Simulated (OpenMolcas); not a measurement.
# C2H4N (SMILES C=C[NH]): UOLYP/STO-3G (RICD fitting, PCM ethanol)

Aim: the adiabatic ionisation energy of C2H4N at UOLYP/STO-3G (RICD fitting, PCM ethanol), from 2 runs. 

The calculation is run with OpenMolcas 26.06.

## 1. The structure to begin with

C2H4N: 7 atoms, total charge 0, spin state doublet. As SMILES, `C=C[NH]`. All atoms were displaced at random from a relaxed shape. The run starts from this shape.

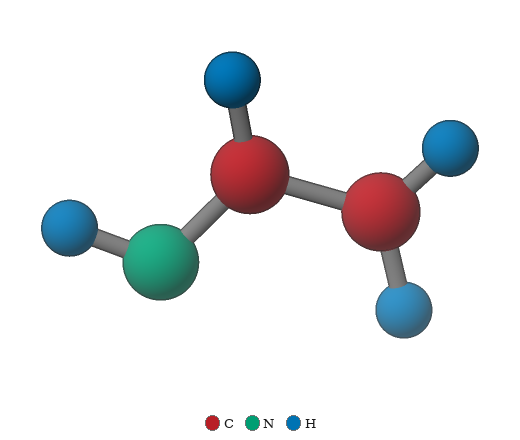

The structure, seen from a chosen angle (carbon red, nitrogen teal, hydrogen blue).

## 2. A geometry optimisation at UOLYP/STO-3G (RICD fitting, PCM ethanol)

File mol.input:

```
* C2H4N Kohn-Sham DFT

&GATEWAY
  Coord
  7
  angstrom
  C       -0.937054       0.358982      -0.421786
  C        0.319219       0.127485       0.236136
  N        0.812495      -1.107528       0.246036
  H       -1.501013      -0.509061      -0.820590
  H       -1.330701       1.281254      -0.456717
  H        0.844888       1.000404       0.571566
  H        1.734086      -1.177732       0.705390
  Basis = STO-3G
  Group = NoSym
  RICD
  aCD
  RF-Input
  PCM-Model
  Solvent=ethanol
  End of RF-Input
>>> EXPORT MOLCAS_MAXITER=60
>>> Do While

&SEWARD

&SCF
  UHF
  Spin = 2
  KSDFT = OLYP
  PrOrbitals = 0

&SLAPAF
>>> EndDo
```

The run is started by

```
$ export MOLCAS_MEM=1860
$ pymolcas mol.input > mol.log
```

The program printed:

```text
--- Start Module: gateway ---
[...]
--- Stop Module: gateway /rc=_RC_ALL_IS_WELL_ ---
[...]
      Basis functions           19
[...]
       Convergence after  12 Iterations
[...]
::    Total KS-DFT energy                            -131.5879382281
[...]
 *              Molecular gradients               *
 **************************************************
  Irreducible representation: a
 ------------------------------------------------------------------------------------------
                              X                       Y                       Z
 ------------------------------------------------------------------------------------------
  C1               -4.51716549177252E-02    9.76183504638484E-02   -1.21329824713849E-02
  C2                2.45771582990191E-02   -6.03643718583058E-03    2.29355761037096E-02
  N3                3.91386594024610E-02    5.05785168145341E-02    2.44995927501453E-02
  H4               -4.11297538372324E-04   -4.84220907939958E-03   -1.44413578016200E-04
  H5                4.20700016801505E-02   -9.36092751034043E-02    5.76273097214200E-03
  H6               -1.74056376121379E-02   -3.07285624260460E-02   -1.71702352071421E-02
  H7               -4.41731988793159E-02   -1.32159651610765E-02   -2.46536520776293E-02
 ------------------------------------------------------------------------------------------
[...]
--- Start Module: slapaf ---
[...]
 Geometry is converged in  15 iterations to a Minimum Structure
*****************************************************************************************************************
*****************************************************************************************************************
++ Geometry section
********************************************************************************
  Geometrical information of the final structure
********************************************************************************
  NOTE: on convergence the final predicted structure will be printed here.
  This is not identical to the structure printed in the head of the output.
 *********************************************************
[...]
--- Stop Module: slapaf /rc=_RC_INVOKED_OTHER_MODULE_ ---
--- Start Module: last_energy ---
[...]
       Convergence after   4 Iterations
[...]
::    Total KS-DFT energy                            -131.6093460708
[...]
      Total spin, S                                     0.5119580820
[...]
      Total electronic charge=   23.000000
      Total            charge=   -0.000000
[...]
      Dipole Moment (debye):
      Origin of the operator (angstrom)=    0.0875   -0.2645    0.0180
                   X=  3.8524E-01               Y=  1.7953E+00               Z=  4.6069E-01           Total=  1.8931E+00
      Quadrupole Moment (debye*angstrom):
[...]
--- Stop Module: last_energy /rc=_RC_ALL_IS_WELL_ ---
[...]
```

Run time: 59 s. Hardware: 1 thread of Arm Neoverse V1, shared host.

The path in brief:

```csv
step,energy from the first frame kept (eV),largest force (eV/Å)
0,0.0000,5.5662
1,-0.4958,1.5544
2,-0.5717,0.8283
3,-0.5714,0.3742
4,-0.5813,0.1899
5,-0.5806,0.1705
6,-0.5824,0.0601
7,-0.5818,0.0586
8,-0.5825,0.0557
9,-0.5825,0.0545
10,-0.5825,0.0531
11,-0.5825,0.0561
12,-0.5825,0.0543
13,-0.5825,0.0538
14,-0.5825,0.0543
```

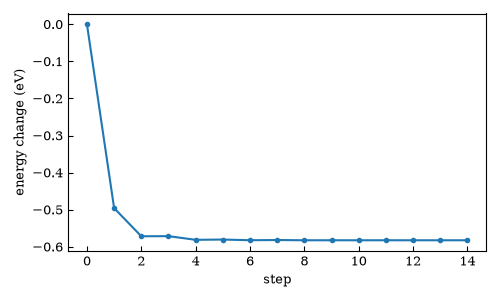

Energy along the run.

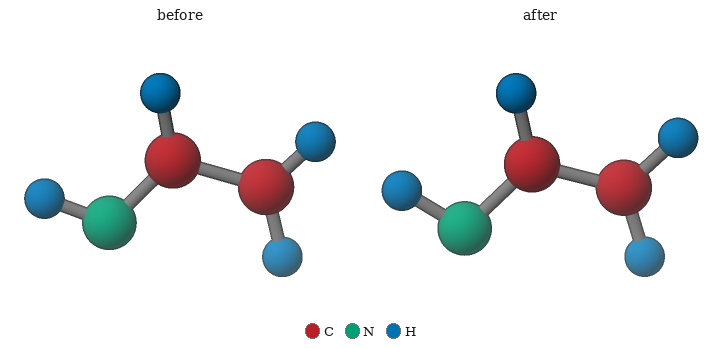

Before and after, at one scale.

After the run. Bond lengths: C1–C2 1.407 Å, C2–N3 1.398 Å, C1–H4 1.108 Å, C1–H5 1.107 Å, C2–H6 1.121 Å, N3–H7 1.100 Å. Angles: C1–C2–N3 120.3°, C1–C2–H6 117.4°, N3–C2–H6 122.3°, C2–C1–H4 121.4°, C2–C1–H5 121.2°, C2–N3–H7 103.1°, H4–C1–H5 117.4°.

## 3. The singlet cation, same level

mol.input: that of step 2 with these lines changed.

```diff
@@ -13,4 +13,4 @@
   H        1.734086      -1.177732       0.705390
-  Basis = STO-3G
-  Group = NoSym
+  Basis=STO-3G
+  Group=NoSym
   RICD
@@ -27,6 +27,5 @@
 &SCF
-  UHF
-  Spin = 2
-  KSDFT = OLYP
-  PrOrbitals = 0
+  Charge=1
+  KSDFT=OLYP
+  PrOrbitals=0
```

The run is started by

```
$ export MOLCAS_MEM=1860
$ pymolcas mol.input > mol.log
```

The program printed, cut to the lines that bear on the results:

```text
--- Start Module: gateway ---
[...]
--- Stop Module: gateway /rc=_RC_ALL_IS_WELL_ ---
[...]
      Basis functions           19
[...]
       Convergence after  20 Iterations
[...]
::    Total KS-DFT energy                            -131.4006460720
[...]
 *              Molecular gradients               *
 **************************************************
  Irreducible representation: a
 ------------------------------------------------------------------------------------------
                              X                       Y                       Z
 ------------------------------------------------------------------------------------------
  C1               -4.80013363579772E-02    1.17032018117563E-01   -1.41556906470419E-02
  C2                1.37841494887023E-02   -3.19658013899495E-02    1.23163487834126E-02
  N3                5.72433787300710E-02    6.22124437418350E-02    3.80421154632376E-02
  H4                8.49927938444228E-03    9.99591887291462E-03    7.68229965303147E-03
  H5                4.86263167844643E-02   -1.16228921566650E-01    7.50576002556583E-03
  H6               -2.04931167355200E-02   -3.47618385582544E-02   -1.93336081340646E-02
  H7               -6.17993482947847E-02   -6.85656856746159E-03   -3.36394792027839E-02
 ------------------------------------------------------------------------------------------
[...]
--- Start Module: slapaf ---
[...]
--- Stop Module: slapaf /rc=_RC_INVOKED_OTHER_MODULE_ ---
--- Start Module: last_energy ---
[...]
       Convergence after   7 Iterations
[...]
::    Total KS-DFT energy                            -131.4376967528
[...]
      Total spin, S                                     0.0000000000
[...]
      Total electronic charge=   22.000000
      Total            charge=    1.000000
[...]
      Dipole Moment (debye):
      Origin of the operator (angstrom)=    0.0795   -0.2409    0.0176
                   X=  5.7700E-03               Y=  2.0745E+00               Z=  3.0939E-01           Total=  2.0974E+00
      Center of Charge (angstrom)
[...]
--- Stop Module: last_energy /rc=_RC_ALL_IS_WELL_ ---
[...]
```

It took 56 s on 1 thread of Arm Neoverse V1, shared host.

Step by step:

```csv
step,energy from the first frame kept (eV),largest force (eV/Å)
0,0.0000,6.5452
1,-0.9161,1.8018
2,-0.9331,1.1822
3,-0.9960,0.7711
4,-0.9984,0.2897
5,-0.9820,0.7154
6,-1.0056,0.1450
7,-1.0000,0.3529
8,-1.0081,0.1175
9,-1.0082,0.1072
10,-1.0082,0.1073
11,-1.0082,0.1066
12,-1.0082,0.1028
13,-1.0082,0.1082
14,-1.0082,0.1056
```

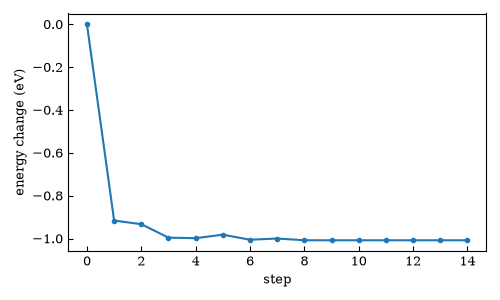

Energy along the run.

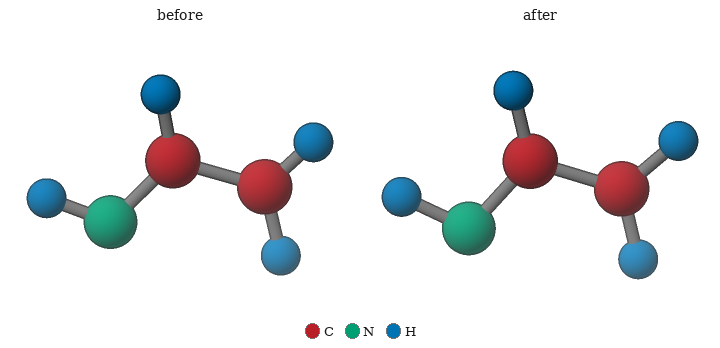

Before and after, at one scale.

After the run. Bond lengths: C1–C2 1.443 Å, C2–N3 1.394 Å, C1–H4 1.132 Å, C1–H5 1.132 Å, C2–H6 1.134 Å, N3–H7 1.129 Å. Angles: C1–C2–N3 113.6°, C1–C2–H6 120.8°, N3–C2–H6 125.6°, C2–C1–H4 120.5°, C2–C1–H5 121.0°, C2–N3–H7 105.0°, H4–C1–H5 118.4°.

## 4. Outcome

At UOLYP/STO-3G (RICD fitting, PCM ethanol):

| quantity | value |
| --- | --- |
| doublet C2H4N: total energy at the end | -131.60935 Eh |
| doublet C2H4N: dipole moment | 1.89 D |
| doublet C2H4N: HOMO energy (highest over α and β) | -3.04 eV |
| doublet C2H4N: LUMO energy (lowest over α and β) | -1.00 eV |
| doublet C2H4N: ⟨S²⟩ | 0.774 |
| singlet cation: total energy at the end | -131.43770 Eh |
| singlet cation: HOMO energy | -7.27 eV |
| singlet cation: LUMO energy | -6.16 eV |
| singlet cation: HOMO–LUMO gap | 1.11 eV |
| adiabatic ionisation energy (to the singlet cation, no zero-point term) | 4.671 eV |

The adiabatic ionisation energy (to the singlet cation, no zero-point term) is 4.67 eV (108 kcal/mol). In a minimal basis such a difference can be off by several eV, whatever the method. The optimisation (doublet C2H4N) took 14 steps and changed the energy by -0.583 eV. The optimisation (singlet cation) took 14 steps and changed the energy by -1.008 eV.
